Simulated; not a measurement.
**8 CF4 in a periodic box: molecular dynamics**

Aim: see how the packed molecules move, order and perhaps react. The start is relaxed first. Runs: 180 steps of 1 fs under a Langevin thermostat at 500 K; 270 steps of 1 fs at constant energy, with velocities drawn for 500 K. The molecules were packed at random to 1.606 g/cm³.

Program: an electronic-structure code. Level of theory: DFT PBE+D3(BJ), plane waves, PAW, scalar-relativistic, no spin polarisation. These are calculated values, not measurements.

## (1) Starting point

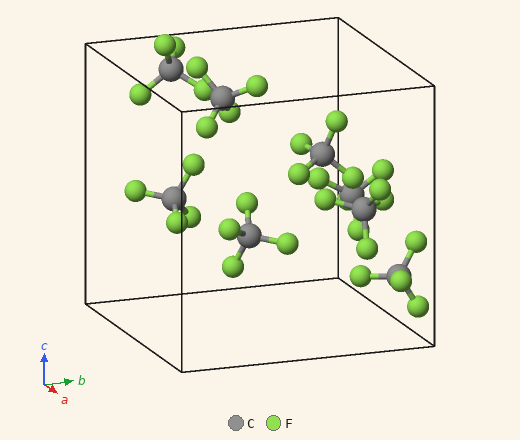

The starting structure, seen slightly off an axis (carbon grey, fluorine green). Each atom of the cell is drawn once.

Its coordinates follow in the input file.

## (2) Relaxing the start

Contents of input.yaml:

```yaml
accuracy: low
crystal:
  lattice:
    - [8.995883, 0.0, 0.0]
    - [0.0, 8.995883, 0.0]
    - [0.0, 0.0, 8.995883]
  atoms:
    - { symbol: C, position: [0.1604827, 0.2498049, 0.9020708] }
    - { symbol: F, position: [0.2429922, 0.351766, 0.8340315] }
    - { symbol: F, position: [0.2334805, 0.1977239, 1.0195107] }
    - { symbol: F, position: [0.0333165, 0.3107673, 0.9461793] }
    - { symbol: F, position: [0.1321416, 0.1389623, 0.8085618] }
    - { symbol: C, position: [0.5732093, 0.6916225, 0.6397155] }
    - { symbol: F, position: [0.5984303, 0.8023847, 0.5452228] }
    - { symbol: F, position: [0.6199736, 0.7302215, 0.7744614] }
    - { symbol: F, position: [0.4283657, 0.6627591, 0.6442415] }
    - { symbol: F, position: [0.6460675, 0.5711247, 0.5949363] }
    - { symbol: C, position: [0.7348491, 0.9329578, 0.1889102] }
    - { symbol: F, position: [0.6911029, 1.0174608, 0.3019534] }
    - { symbol: F, position: [0.8737643, 0.8881108, 0.2118127] }
    - { symbol: F, position: [0.6462084, 0.81522, 0.1782396] }
    - { symbol: F, position: [0.7283207, 1.0110397, 0.0636352] }
    - { symbol: C, position: [0.9781228, 0.7016319, 0.5334579] }
    - { symbol: F, position: [0.8822503, 0.8140639, 0.5343229] }
    - { symbol: F, position: [1.0831593, 0.7256902, 0.6345606] }
    - { symbol: F, position: [0.9070397, 0.5760438, 0.5652079] }
    - { symbol: F, position: [1.0400418, 0.6907297, 0.3997403] }
    - { symbol: C, position: [0.2684963, 0.9247662, 0.3816115] }
    - { symbol: F, position: [0.3678423, 0.9128226, 0.2728873] }
    - { symbol: F, position: [0.2586353, 0.7961435, 0.4536683] }
    - { symbol: F, position: [0.3107604, 1.030722, 0.4755282] }
    - { symbol: F, position: [0.1367471, 0.9593768, 0.3243621] }
    - { symbol: C, position: [0.5461934, 0.4124021, 0.3476401] }
    - { symbol: F, position: [0.4361321, 0.4453495, 0.4405606] }
    - { symbol: F, position: [0.4899477, 0.3693134, 0.2179751] }
    - { symbol: F, position: [0.6309194, 0.5317473, 0.327356] }
    - { symbol: F, position: [0.6277742, 0.303198, 0.4046688] }
    - { symbol: C, position: [0.6307435, 0.2748689, 0.9117348] }
    - { symbol: F, position: [0.7189186, 0.3772914, 0.9714676] }
    - { symbol: F, position: [0.5625695, 0.1998184, 1.0192195] }
    - { symbol: F, position: [0.5299454, 0.3405977, 0.825987] }
    - { symbol: F, position: [0.7115406, 0.1817681, 0.8302651] }
    - { symbol: C, position: [0.0790118, 0.2929575, 0.3784899] }
    - { symbol: F, position: [0.0113864, 0.3821722, 0.2820494] }
    - { symbol: F, position: [0.2113172, 0.2542003, 0.3253258] }
    - { symbol: F, position: [0.0963777, 0.3635843, 0.5071114] }
    - { symbol: F, position: [-0.0030339, 0.1718731, 0.3994729] }
basis:
  ecutwfc: 420.0
kpoints:
  mp_grid: { grid: [1, 1, 1] }
hamiltonian:
  xc: pbe
  dispersion: d3bj
scf:
  occupations: { method: fermi_dirac, width: 0.05 }
  lower_state_search: "off"
relax:
  f_tol: 0.3
  max_steps: 15
  adjacent_minimum: "off"
```

The run is started by

```console
$ dft run input.yaml --threads 2 --pin off --max-ram 5120MiB --backend cpu --events-out ev --progress --plain --runs-dir out
```

The log of the run, shortened:

```text
Warning: RAYON_NUM_THREADS=2 ignored (pool sized by the plan → 2); use --threads N
[...]
Pseudopotentials: kind: paw
Pseudopotential: C, paw, valence charge 4, recommended cutoff 420 eV (normal), C.paw
Pseudopotential: F, paw, valence charge 7, recommended cutoff 420 eV (normal), F.paw
Functional definition: PBE
[...]
Crystal: 40 atoms, lattice volume = 728.000 Å³
Basis set: ecut = 420 eV, 14147 PW (Γ), exchange–correlation on 128×128×128 points (8 copies of the dense FFT grid, shifted against one another)
Bands: 168, of which v1, the nominal top of the filled ones, is band 128 counted from 1 (127 counted from 0)
Symmetry: 1 space group operations
Space group: P1 (ITA 1), of the structure as read, at distance tolerance 9.0e-5 Å
k-points: 1
[...]
SCF iter   1: F=—  HF=-27861.116227 eV  |F-HF|=—  |Δ(HF+E_count)|=         —  Δρ=3.28e-3  dr2=4.96e-2  ethr=1.77e-3  ⟨swp⟩=6.0  Hψ=620  notcnv=0  defer=32
[...]
relax step   1: F+E_penalty+E_count = -27861.12065817 eV  Δ(F+E_penalty+E_count) = +0.000e0 eV  max|allowed force component| = 1.154e0 eV/Å  Δτ_max = 0.0000 Å  (6 SCF iters, dr2 threshold 1.00e-4 eV, accepted)
[...]
relax step   2: F+E_penalty+E_count = -27861.81668824 eV  Δ(F+E_penalty+E_count) = -6.960e-1 eV  max|allowed force component| = 4.033e-1 eV/Å  Δτ_max = 0.1924 Å  (8 SCF iters, accepted)
[...]
relax step   3: F+E_penalty+E_count = -27862.12486002 eV  Δ(F+E_penalty+E_count) = -3.082e-1 eV  max|allowed force component| = 1.765e-1 eV/Å  Δτ_max = 0.1949 Å  (8 SCF iters, accepted)
[...]
```

## (3) The log goes on: start relaxed

Output, continued:

```text
relax step   4: F+E_penalty+E_count = -27862.30178696 eV  Δ(F+E_penalty+E_count) = -1.769e-1 eV  max|allowed force component| = 2.401e-1 eV/Å  Δτ_max = 0.1945 Å  (8 SCF iters, accepted)
preconditioner: auto → Resta (q_TF=auto, 2.292 Å⁻¹)  ε∞=2.2  [insulator: Δε(μ)=8.748 eV  Ē_g=20.116 eV  σ=0.050 eV  W_gap=1.00  n_scr=146 (ndim 8)  ℏωp=22.0 eV  f_vac=0.455  D(μ)=0.00/eV (n_scr^D=0)  ε∞_Penn≈2.2  vacuum switching on, ρ_ref=2.9e-2 e/Å³]
relax step   5: F+E_penalty+E_count = -27862.43364500 eV  Δ(F+E_penalty+E_count) = -1.319e-1 eV  max|allowed force component| = 3.422e-1 eV/Å  Δτ_max = 0.1941 Å  (8 SCF iters, accepted)
preconditioner: auto → Resta (q_TF=auto, 2.292 Å⁻¹)  ε∞=2.2  [insulator: Δε(μ)=8.767 eV  Ē_g=20.109 eV  σ=0.050 eV  W_gap=1.00  n_scr=146 (ndim 8)  ℏωp=22.0 eV  f_vac=0.454  D(μ)=0.00/eV (n_scr^D=0)  ε∞_Penn≈2.2  vacuum switching on, ρ_ref=2.9e-2 e/Å³]
relax step   6: F+E_penalty+E_count = -27862.54573192 eV  Δ(F+E_penalty+E_count) = -1.121e-1 eV  max|allowed force component| = 3.452e-1 eV/Å  Δτ_max = 0.1936 Å  (5 SCF iters, dr2 threshold 1.00e-4 eV, accepted)
preconditioner: auto → Resta (q_TF=auto, 2.292 Å⁻¹)  ε∞=2.2  [insulator: Δε(μ)=8.785 eV  Ē_g=20.097 eV  σ=0.050 eV  W_gap=1.00  n_scr=146 (ndim 8)  ℏωp=22.0 eV  f_vac=0.454  D(μ)=0.00/eV (n_scr^D=0)  ε∞_Penn≈2.2  vacuum switching on, ρ_ref=2.9e-2 e/Å³]
relax step   7: F+E_penalty+E_count = -27862.62390428 eV  Δ(F+E_penalty+E_count) = -7.817e-2 eV  max|allowed force component| = 2.888e-1 eV/Å  Δτ_max = 0.1946 Å  (5 SCF iters, dr2 threshold 1.00e-4 eV, accepted)
preconditioner: auto → Resta (q_TF=auto, 2.292 Å⁻¹)  ε∞=2.2  [insulator: Δε(μ)=8.795 eV  Ē_g=20.100 eV  σ=0.050 eV  W_gap=1.00  n_scr=146 (ndim 8)  ℏωp=22.0 eV  f_vac=0.453  D(μ)=0.00/eV (n_scr^D=0)  ε∞_Penn≈2.2  vacuum switching on, ρ_ref=2.9e-2 e/Å³]
relax step   8: F+E_penalty+E_count = -27862.62390615 eV  Δ(F+E_penalty+E_count) = -1.870e-6 eV  max|allowed force component| = 2.891e-1 eV/Å  Δτ_max = 0.0000 Å  (4 SCF iters, accepted)
preconditioner: auto → Resta (q_TF=auto, 2.292 Å⁻¹)  ε∞=2.2  [insulator: Δε(μ)=8.803 eV  Ē_g=20.090 eV  σ=0.050 eV  W_gap=1.00  n_scr=146 (ndim 8)  ℏωp=22.0 eV  f_vac=0.453  D(μ)=0.00/eV (n_scr^D=0)  ε∞_Penn≈2.2  vacuum switching on, ρ_ref=2.9e-2 e/Å³]
relax step   9: F+E_penalty+E_count = -27862.67832834 eV  Δ(F+E_penalty+E_count) = -5.442e-2 eV  max|allowed force component| = 2.482e-1 eV/Å  Δτ_max = 0.1933 Å  (8 SCF iters, accepted)
Free energy (F): -27862.678328 eV
Harris-Foulkes:  -27862.678328 eV  (|F-HF|=3.38e-9)
Internal energy: -27862.678328 eV  (E = F + TS)
E sigma→0 (E₀):  -27862.678328 eV
Fermi energy:    -0.579013 eV
--- Per-component energies (eV) ---
  E_band       = -3231.393462
  E_kinetic    = 7287.721959
  E_local      = -32909.262548  (includes V_loc(G=0)·N_el)
  E_nonlocal   = 2546.165015
  E_hartree    = 12855.173225
  E_xc         = -2903.651190
  E_vxc        = -3705.300448  (∫ρ·V_xc dr)
  E_paw        = -7205.049632  (= ΣΔE_a)
  E_vpaw       = -2161.128235  (= ΣTr[D̂ρ^β])
  E_aug_tail   = 0.065549  (compensation charges beyond the density's cutoff)
  E_ewald      = -7532.674800
  E_disp       = -1.165907  (pairwise vdW)
  E_smearing   = -0.000000  (= −TS)
  E_closure    = 0.000000  (closes the sum)
  Σ components = -27862.678328   (vs F -27862.678328, Δ=0.00e0)
--- Forces (eV/Å), atoms counted from 1 ---
  atom   1  C     -0.01339824    -0.01863874     0.02758696
  atom   2  F     -0.01506466    -0.04423810     0.04183879
  atom   3  F     -0.05916684     0.05207545    -0.07990974
  atom   4  F      0.07691928    -0.05228846    -0.05280051
  atom   5  F     -0.01118609     0.03916002     0.06254065
  atom   6  C      0.07567059     0.00910612    -0.00785089
  atom   7  F      0.00468735    -0.11019916     0.10915574
  atom   8  F     -0.03761851    -0.02356625    -0.15061253
  atom   9  F      0.04130451    -0.01031871    -0.00944901
  atom  10  F     -0.07611481     0.15032424     0.06326200
  atom  11  C      0.02972792    -0.06469003    -0.02470048
  atom  12  F      0.01783573    -0.02818686    -0.00713423
  atom  13  F     -0.12253927     0.05055644    -0.03808609
  atom  14  F      0.09747323     0.08491929     0.00882640
  atom  15  F     -0.00826874    -0.07152200     0.07832909
  atom  16  C      0.02814022    -0.01042320     0.06990924
  atom  17  F      0.05075309    -0.07083926     0.03744184
  atom  18  F     -0.13254462    -0.03985068    -0.09040522
  atom  19  F      0.06686916     0.15095842    -0.05837688
  atom  20  F      0.00853284     0.02343425     0.10996059
  atom  21  C      0.05088747    -0.06517503    -0.06658382
  atom  22  F     -0.14439134    -0.06807386     0.15227173
  atom  23  F     -0.05484679     0.24815186    -0.04358074
  atom  24  F      0.01742709    -0.07052264    -0.05789499
  atom  25  F      0.15289200    -0.01985154    -0.02287884
[...]
  atom  26  C      0.00095617    -0.00377442     0.00247959
  atom  27  F      0.00579661    -0.00636106    -0.01058623
  atom  28  F      0.00030488    -0.00530017     0.00313177
  atom  29  F     -0.00937230    -0.01310780     0.00208824
  atom  30  F     -0.01093165     0.00788060    -0.00380459
  atom  31  C      0.00818036    -0.01055057    -0.01041791
  atom  32  F     -0.02575653    -0.03417202    -0.02924777
  atom  33  F      0.03222754     0.01818923    -0.02903663
  atom  34  F      0.01613049    -0.02052622     0.00352212
  atom  35  F     -0.03266110     0.02708225     0.01268150
  atom  36  C     -0.00013882     0.01310920    -0.02909218
  atom  37  F      0.05249105    -0.06111174     0.05739130
  atom  38  F     -0.08800782     0.02322303     0.05356663
  atom  39  F     -0.01821740    -0.00304975    -0.05075097
  atom  40  F      0.02501081     0.02817351    -0.02279711
  max |Σ_I F_I| component: 1.32e-5 eV/Å
--- Relaxed structure (9 steps of the walk, 9 accepted, 0 SCFs on fresh bases) ---
  F+E_penalty+E_count = -27862.67832834 eV   max|allowed force component| = 2.482e-1 eV/Å
  atoms:
    - { symbol: C, position: [0.1349531812660892, 0.23656594976503484, 0.8837054415684428] }
    - { symbol: F, position: [0.20001932701311867, 0.3565889344521766, 0.8250288353486086] }
    - { symbol: F, position: [0.2288015756735948, 0.16949907871523684, 0.9775982883940613] }
    - { symbol: F, position: [0.012577841998118826, 0.2781952813790822, 0.9575207667950719] }
    - { symbol: F, position: [0.09814066229600454, 0.14192222122313922, 0.7750570502292383] }
    - { symbol: C, position: [0.553146898902588, 0.7356031087435203, 0.7142519468808639] }
    - { symbol: F, position: [0.5657484332561276, 0.8574628595532191, 0.6296746813617143] }
    - { symbol: F, position: [0.6214820966811062, 0.758241807147598, 0.8444343631153555] }
    - { symbol: F, position: [0.4096786881422063, 0.7065159602109147, 0.7384163473106716] }
    - { symbol: F, position: [0.616307111762238, 0.6200531226279052, 0.6446714020832003] }
    - { symbol: C, position: [0.7711488210895646, 0.8965917391197626, 0.17046929881624778] }
    - { symbol: F, position: [0.7295596587039026, 0.9935745992301823, 0.2748878759252288] }
    - { symbol: F, position: [0.8938472258234846, 0.8249636676497055, 0.2145274209561593] }
    - { symbol: F, position: [0.6620926190942473, 0.7980902946033257, 0.14814499111434032] }
    - { symbol: F, position: [0.7999250594528512, 0.9696234836156473, 0.043890745344416886] }
    - { symbol: C, position: [0.9952735188917968, 0.7168491308132253, 0.5959153649952711] }
    - { symbol: F, position: [0.8931203570772046, 0.8242979663091503, 0.582985351785501] }
    - { symbol: F, position: [1.1131160938686167, 0.7696912154343994, 0.6699896036724553] }
    - { symbol: F, position: [0.9377146171685248, 0.6015343053453882, 0.670660325965317] }
    - { symbol: F, position: [1.0370745869041331, 0.6723293081839758, 0.4606376343991286] }
    - { symbol: C, position: [0.3172495407335021, 0.9311319384591705, 0.33744082892612476] }
    - { symbol: F, position: [0.39540654994562974, 0.9852910084414137, 0.22282695871524896] }
    - { symbol: F, position: [0.36258533886663746, 0.7920139732368082, 0.3671848935549771] }
    - { symbol: F, position: [0.3380347643088333, 1.017361600687207, 0.45679204723154054] }
    - { symbol: F, position: [0.17272057180397823, 0.9292812058798636, 0.3029901170679293] }
    - { symbol: C, position: [0.5319971351409393, 0.4059340048961449, 0.34646484870917704] }
    - { symbol: F, position: [0.42059285538040647, 0.4506169383597057, 0.43404298444704786] }
    - { symbol: F, position: [0.4768699841466941, 0.35900326693671847, 0.21673630530981972] }
    - { symbol: F, position: [0.6249610084686655, 0.5192516015809175, 0.3224712082064524] }
    - { symbol: F, position: [0.6053191630052056, 0.2947278323453556, 0.4123270159178646] }
    - { symbol: C, position: [0.6262513140482019, 0.2635121659119356, 0.8591944580384288] }
    - { symbol: F, position: [0.693258819270718, 0.3687566084379351, 0.9400797754492984] }
    - { symbol: F, position: [0.5566079833470509, 0.16822143219794608, 0.9493901284093988] }
    - { symbol: F, position: [0.527035252305505, 0.3267647257122789, 0.7684210960532862] }
    - { symbol: F, position: [0.7275987532248925, 0.19057157718745307, 0.7785455923360383] }
    - { symbol: C, position: [0.04093327213349138, 0.29493352016563196, 0.3762683888501333] }
    - { symbol: F, position: [-0.048267648665109714, 0.39261091480971777, 0.30828171098751994] }
    - { symbol: F, position: [0.155183572845725, 0.2622414668428074, 0.28652580026352875] }
    - { symbol: F, position: [0.09288825009224062, 0.3532582050182694, 0.5025423577904856] }
    - { symbol: F, position: [-0.035410655468725974, 0.1713807787701286, 0.4071594476744044] }
```

Wall time 61 s (2 threads of Arm Neoverse N1, shared host); peak memory 0.68 GiB.

Step by step:

```csv
step,energy from step 1 (eV/cell),largest force component (eV/Å)
1,0.0000,1.1541
2,-0.6960,0.4033
3,-1.0042,0.1764
4,-1.1811,0.2401
5,-1.3130,0.3422
6,-1.4251,0.3452
7,-1.5032,0.2888
8,-1.5032,0.2891
9,-1.5577,0.2482
```

Step 1 is the start. Step 8 solves the same geometry again.

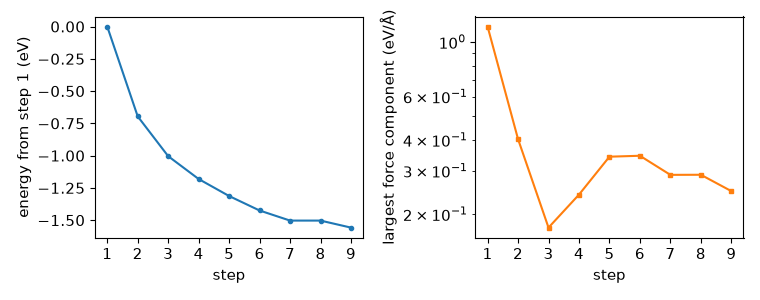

How energy and force went from step to step.

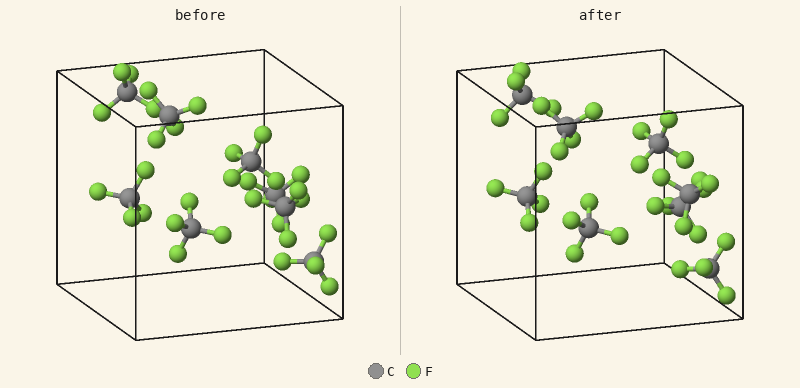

The structure before (left) and after (right), drawn at the same scale. Each atom of the cell is drawn once.

The atom that moved most is F23, by 1.22 Å.

(Continued in part 2 of 3.)
